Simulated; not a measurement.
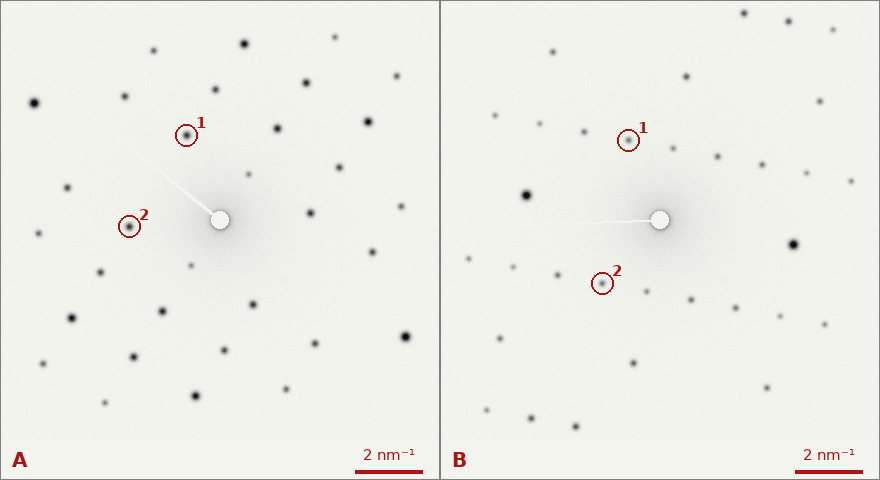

Kinematic electron diffraction patterns (200 kV, B = 0.5 Å², same scale) along [100] of the run's own cell, for the start and the end of one relaxation of LiCl2 with DFT PBE, scalar-relativistic, plane waves, PAW. k mesh 12×12×6. The start is a generated model structure, and the relaxation ends in the nearest stationary point of its symmetry, not necessarily the ground state. Spot 1 is 0 -1 -1 and spot 2 is 0 1 -1 in both.

Start structure:

```
Li Cl
1.0
     5.28710    0.00000    0.00000
    -2.64355    4.57876    0.00000
     0.00000    0.00000    7.37044
Li Cl
3 6
Direct
  0.50000 0.00000 0.00000
  0.50000 0.50000 0.66667
  0.00000 0.50000 0.33333
  0.16260 0.32520 0.00000
  0.83740 0.16260 0.66667
  0.67480 0.83740 0.33333
  0.83740 0.67480 0.00000
  0.16260 0.83740 0.66667
  0.32520 0.16260 0.33333
```

### Which pattern belongs to the start structure, and which to the relaxed one?

B is the start: its cell gives d(1) = 3.889 Å, d(2) = 3.889 Å and an angle of 116.3°. A is the relaxed structure, with d(1) = 3.669 Å (-5.7 %), d(2) = 3.669 Å (-5.7 %) and 72.9°.

### Name reflections whose intensity changes strongly on relaxation.

0 2 -1, 0 2 -2 come into sight; 0 1 -1 goes from 5.8 to 26 % of the strongest spot; 0 3 -1 goes from 13 to 53 % of the strongest spot; 0 2 0 goes from 10 to 36 % of the strongest spot.

### Summarise the relaxation behind the change.

The volume changed by +12.6 % to 22.33 Å³ an atom; with the mean shift removed, the atoms moved by up to 0.32 Å relative to the cell; the space group stayed P6_422 (No. 181); the free energy fell by 200 meV an atom. Relaxed cell: a = 7.133 Å, b = 7.133 Å, c = 4.561 Å, α = 90.00°, β = 90.00°, γ = 120.00°.

Timing: the PBE cell relaxation behind this (9 atoms in its input) took 4.3 min of wall time on one thread of AMD EPYC 9R45 (Zen 5), with a peak memory of 0.69 GiB. Command: `dft run input.yaml --threads 1 --pin off --max-ram 2560MiB --backend cpu --events-out ev --progress --plain --runs-dir out`. The host was shared, so the time is rough. The program was a development build.
